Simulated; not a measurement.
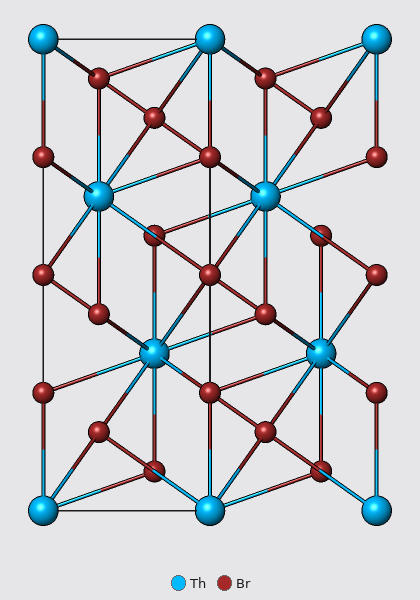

The picture looks along a close-packed row of the hexagonal mesh; [111] points upwards. Every atom sits on one of the three columns of the mesh; call them A, B, C in the order in which they first turn up. The box is the hexagonal cell of the face-centred cubic lattice. The sequence starts with the first layer at or above the cell's origin.

System ThBr3; source of the atomic positions: the geometry relaxed with DFT PBE, scalar-relativistic, plane waves, PAW; the starting structure was generated, so it need not be a known form of this composition.

Read off the stacking sequence over one period.

Answer. Th(A) – Br(B) – Br(C) – Br(A) – Th(B) – Br(C) – Br(A) – Br(B) – Th(C) – Br(A) – Br(B) – Br(C) (twelve layers in 12.84 Å).

Heights of the layers:

```csv
layer,atoms (column),height (Å),to next (Å)
1,Th(A),0.00,1.07
2,Br(B),1.07,1.07
3,Br(C),2.14,1.07
4,Br(A),3.21,1.07
5,Th(B),4.28,1.07
6,Br(C),5.35,1.07
7,Br(A),6.42,1.07
8,Br(B),7.49,1.07
9,Th(C),8.56,1.07
10,Br(A),9.63,1.07
11,Br(B),10.70,1.07
12,Br(C),11.77,1.07
```

Timing: the PBE elastic-constant run behind this (4 atoms in its input) needed 1.7 min of wall time on 2 threads (processor not recorded). The program was a development build.
